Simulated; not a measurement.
Run report: AlN, single-point calculation

AlN (Fm-3m, 2 atoms in the cell), set up with DFT, PBE, plane waves, PAW.

The structure was built on a prototype by a generator. The geometry comes from this level: r2SCAN. It belongs to a series of runs on one base structure; here: magnetization.initial_magnetization = 6.0.

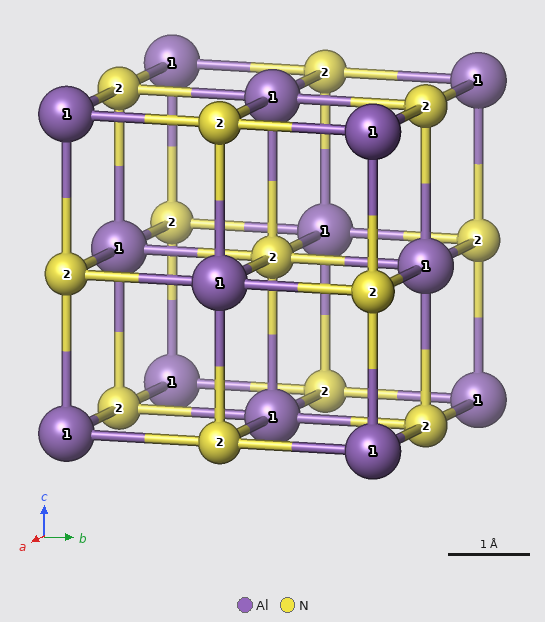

The structure as given in the input (ball-and-stick view of the cell 4 times as large as that of the calculation, set on its symmetry axes, seen slightly off an axis; atoms are numbered from 1 in the order of the input).

**What the run reported**

- outcome: refused by the program
- space group (tolerance 0.01 Å): Fm-3m (225)
- hardware: 4 CPU threads, shared host

**What went wrong**

Settings chosen away from the usual ones: magnetization.initial_magnetization = 6.0. The program refused the input: “inconsistent input (scf.occupations.method, magnetization): a σ = 0 step fill (method: fixed, or a smearing width below the step floor) with no hard lock on the total moment puts the same N_el/2 bands in each spin channel, which gives a total moment of zero, but the starting moments sum to +6.0000 μB …”

**The input**
```yaml
crystal:
  lattice:
    - [0.0, 2.0188684454, 2.0188684454]
    - [2.0188684454, 0.0, 2.0188684454]
    - [2.0188684454, 2.0188684454, 0.0]
  atoms:
    - { symbol: Al, position: [0.0, 0.0, 0.0] }
    - { symbol: "N", position: [0.5, 0.5, 0.5] }
kpoints:
  mp_grid: { grid: [8, 8, 8] }
hamiltonian:
  xc: pbe
scf:
  occupations: { method: fixed }
  n_extra_bands: 4
  max_iter: 96
output:
  forces: true
  stress: true
  eigenvalues: true
magnetization:
  spin_polarized: true
  initial_magnetization: 6.0
```

Command:
```bash
dft run input.yaml --threads 4 --pin off --max-ram 3686MiB --backend cpu --events-out ev --progress --plain --runs-dir out
```

**Output**
```
Error: inconsistent input (scf.occupations.method, magnetization): a σ = 0 step fill (method: fixed, or a smearing width below the step floor) with no hard lock on the total moment puts the same N_el/2 bands in each spin channel, which gives a total moment of zero, but the starting moments sum to +6.0000 μB; make the starting moments (crystal.atoms[].spin / magnetization.per_species / magnetization.initial_magnetization) sum to zero, or set magnetization.spin_locking.lock_magnetization: hard with an even integer magnetization.initial_magnetization, or use a smearing method with a finite width, such as fermi_dirac
```

The run behind this (2 atoms in its input) lasted 0.44 s of wall time on 4 threads (processor not recorded). The program was a development build.
